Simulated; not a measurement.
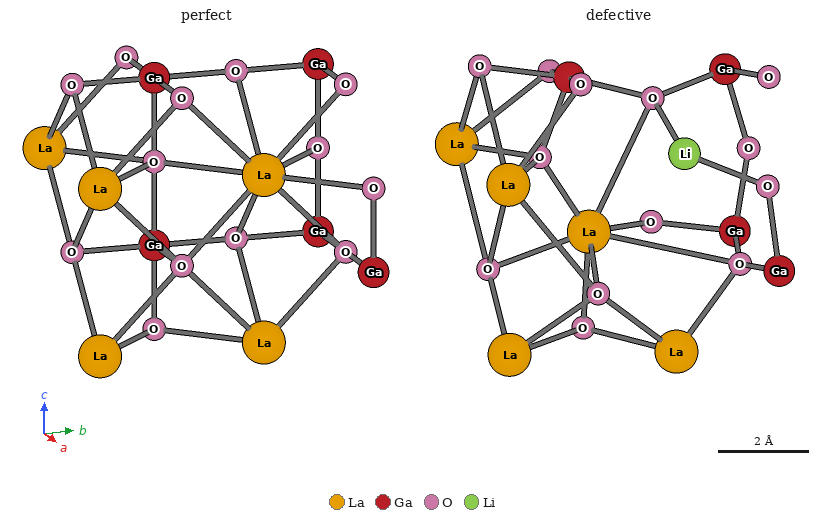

Left: perfect LaGaO3. Right: the same region with a pair of point defects, after relaxing the atoms in a supercell of 40 sites. Style: ball-and-stick. Shown: the atoms within 4.6 Å of one point, in a slice 4.2 Å thick across the line of sight, slightly off an axis.

Level of theory: DFT, PBEsol, PAW, plane waves. Settings: plane-wave cutoff 420 eV; k-point mesh 1 × 1 × 1; mesh shifted by (0.25, 0.25, 0.25); no spin polarisation. Fermi-Dirac smearing of 0.01 eV. The axes drawn are those of the host's conventional cell.

What kind of defect was made?

Answer. A lanthanum atom is replaced by lithium and a gallium atom is replaced by lanthanum, the two sites 3.3 Å apart.

The charge state of the cell is 0.

What does the relaxation do around it?

Answer. In the host the La atom has 12 O at 2.73 Å; the Li atom ends with 4 O at 2.03 to 2.13 Å. In the host the Ga atom has 6 O at 1.93 Å; the La atom ends with 6 O at 2.17 to 2.46 Å. Of the host's atoms, an oxygen atom moves furthest from its site, by 1.01 Å. The Li atom itself moves about 0.69 Å from where it was put, the exact value depending on how a shift of the host is counted. The La atom itself moves about 0.61 Å from where it was put, the exact value depending on how a shift of the host is counted.

Limits of the set-up: the periodic images lie only 7.7 Å apart, so the values are limited by the cell's size.

The PBEsol relaxation behind this (40 atoms in its input) needed 2.3 min on 7 threads of Arm Neoverse V2. Launch command: `dft run in.yaml --threads 7 --pin off --max-ram 13300MiB --runs-dir r --events-out ev --progress --plain`. The machine was shared with other jobs. The program was a development build.
